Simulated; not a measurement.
# C2H8OSi: what the fields show

```xyz
12

C     0.0909    1.5995   -1.0107
O     0.7153    0.3403   -1.0463
Si    0.8131   -0.6473    0.2669
C    -0.8542   -1.2770    0.8134
H     0.3065    2.1180   -1.9468
H     0.4644    2.2144   -0.1822
H    -0.9972    1.5081   -0.9115
H     1.4431    0.0964    1.3985
H     1.6917   -1.7679   -0.1488
H    -1.5088   -0.4600    1.1272
H    -0.7373   -1.9538    1.6647
H    -1.3505   -1.8257    0.0095
```

Geometry: PBE0-D4/def2-TZVP.

These are results of an electronic-structure code, RKS PBE0-D4/def2-TZVPP, not measurements.

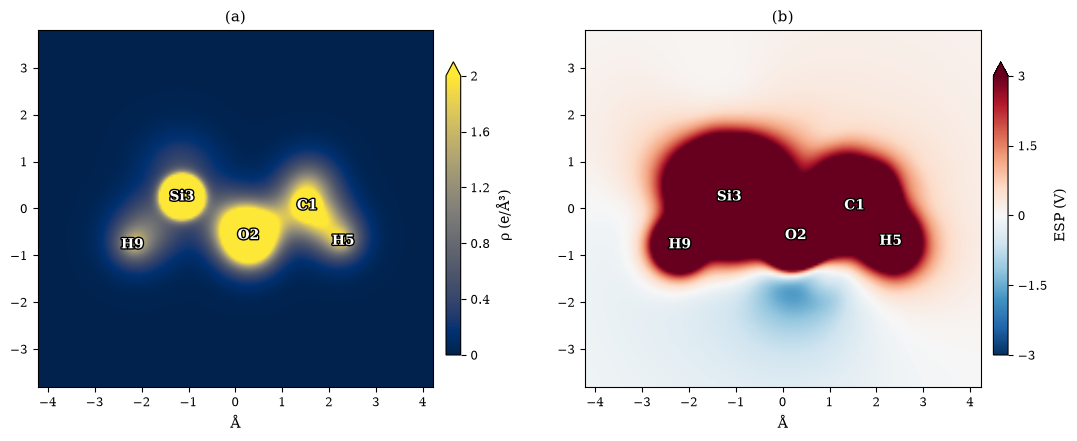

Figure 1. (a) electron density; (b) electrostatic potential on the plane of atoms C1, O2 and Si3.

Question: Interpret the plot.

Answer: The section cuts through C, O, Si and H sites. C–O (1.41 Å): ρ at the midpoint is about 2 e/Å³, with its minimum of 1.7 e/Å³ about 0.5 Å from C. Si–O (1.65 Å): ρ is about 1.2 e/Å³ halfway. C–H (1.09 Å): ρ is about 2.1 e/Å³ halfway. Si–H (1.48 Å): the density is about 0.82 e/Å³ at the midpoint. In this plane, outside the dense part of the molecule, the potential is most negative (−1.7 V) near O2.

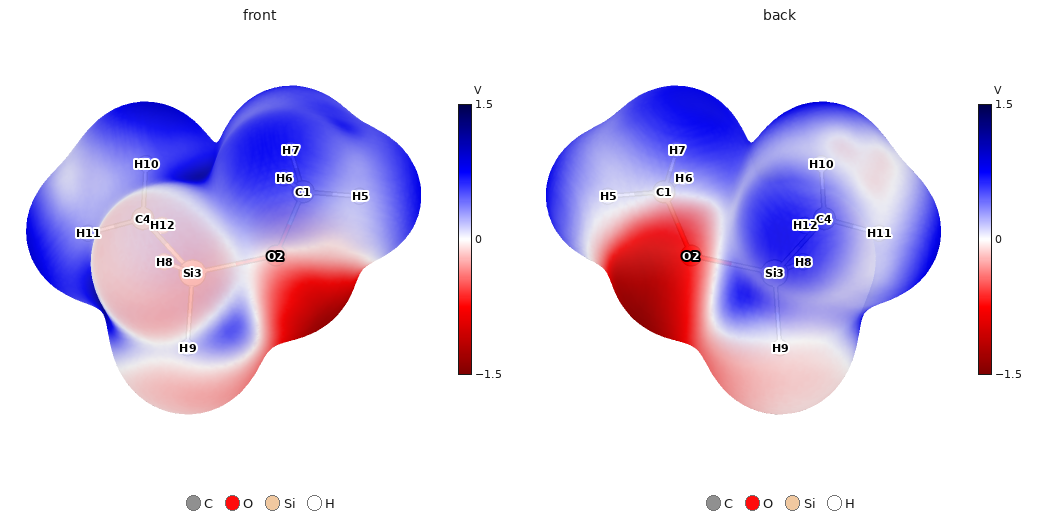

Figure 2. The molecular electrostatic potential painted on the density surface at 0.002 e/bohr³, seen from the front and from behind; red is negative and blue positive.

Question: Which sites attract a positive test charge, and which a negative one?

Answer: A positive charge is drawn to the negative regions and a negative charge to the positive ones. The most negative region (about −1.3 V, or −30 kcal/mol for a unit charge) lies over O2, the most positive (about +1.1 V, or +25 kcal/mol for a unit charge) over Si3. O2 is a likely acceptor of a hydrogen bond.

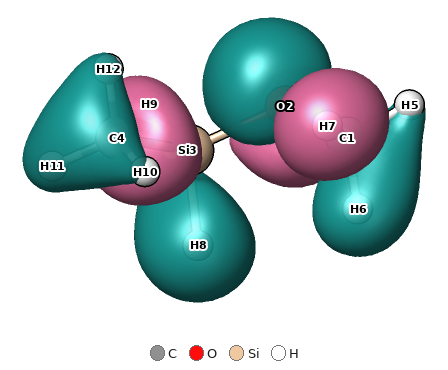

Figure 3. The HOMO at ±0.08 Å⁻³ᐟ² (teal and pink are the two phases), seen from one side.

Question: Where does this orbital lie, and at what energy?

Answer: By Hirshfeld shares it lies mainly on O2 (about 45 %), C4 (about 15 %), Si3 (about 10 %), C1 (about 10 %) and H8 (about 5 %). Its energy is −7.95 eV.

Cost: a run of the PBE0-D4/def2-TZVPP single point behind this (12 atoms in its input) took 2.2 s on 4 threads of Arm Neoverse V2. Command: `dft run in.yaml --threads 4 --pin off --events-out ev --progress --plain --max-ram 10444MiB`. The host was shared, and the program was a development build.
